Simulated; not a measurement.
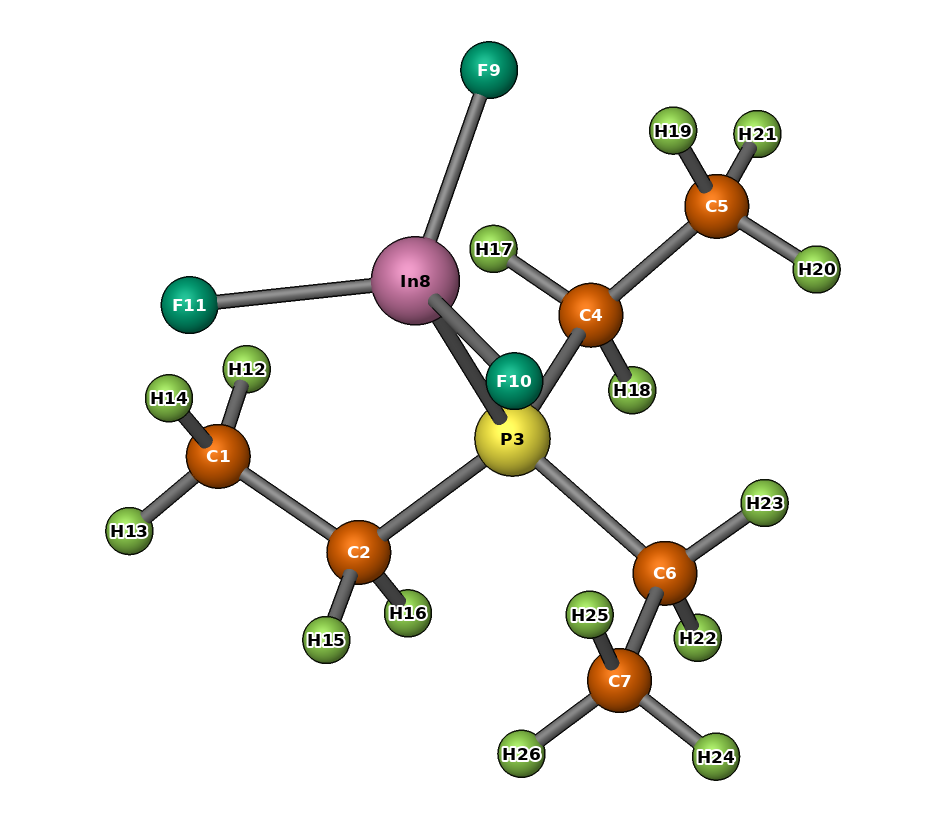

The questions are on Mulliken charges. The computed structure is the end point of a PBE0-D4/def2-TZVP optimisation. No frequency run is at hand to confirm it as a minimum. Properties computed with RKS B3LYP-D4/def2-TZVPP, core potentials on In.

List the Mulliken charges.

```
atom  value (e)
  C1      −0.28
  C2      −0.18
  P3       0.19
  C4      −0.18
  C5      −0.28
  C6      −0.18
  C7      −0.28
 In8       1.19
  F9      −0.52
 F10      −0.52
 F11      −0.52
 H12       0.08
 H13       0.09
 H14       0.13
 H15       0.11
 H16       0.09
 H17       0.11
 H18       0.09
 H19       0.13
 H20       0.08
 H21       0.09
 H22       0.09
 H23       0.11
 H24       0.09
 H25       0.13
 H26       0.08
```

Mulliken values depend strongly on the basis set and can even reverse the polarity of a bond.

Cost: the B3LYP-D4/def2-TZVPP single point behind this (26 atoms in its input) took 3.8 s on one NVIDIA H100 GPU, with 11 threads of AMD EPYC 7R13. The host was shared with other jobs. The program was a development build.
